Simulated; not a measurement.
# The band structure of Sc₂CCl₂ MXene monolayer in an electric field

Sc₂CCl₂ MXene monolayer, with a = 3.413 Å in the plane. A PBE calculation by the program (a plane-wave cutoff of 420 eV and 18 × 18 × 1 k-points). The field stands at right angles to the layer. Each panel has its zero at its own valence-band top.

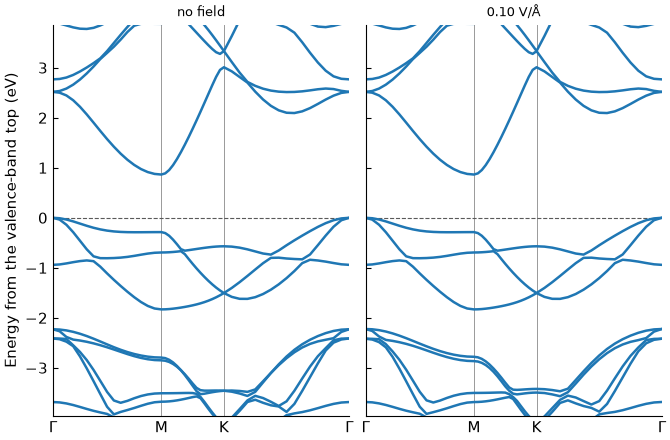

| field | gap on the path (eV) | smallest vertical gap (eV) | valence top | conduction bottom |
| --- | --- | --- | --- | --- |
| no field | 0.86 | 1.15 | Γ | M |
| 0.10 V/Å | 0.86 | 1.15 | Γ | M |

The gap on this path changes by less than 0.01 eV. Gaps from PBE tend to fall short of measured ones, often by a third or more.

Measured cost of the runs behind these results (PBE-D3(BJ), Sc2CCl2, 5 atoms, k-mesh 18×18×1, cutoff 420 eV), all on 2 threads of Intel Xeon Platinum 8559C (Emerald Rapids), shared host:

| run | wall time |
| --- | --- |
| SCF, bands and DOS | 13 s |
| SCF and bands | 13 s |
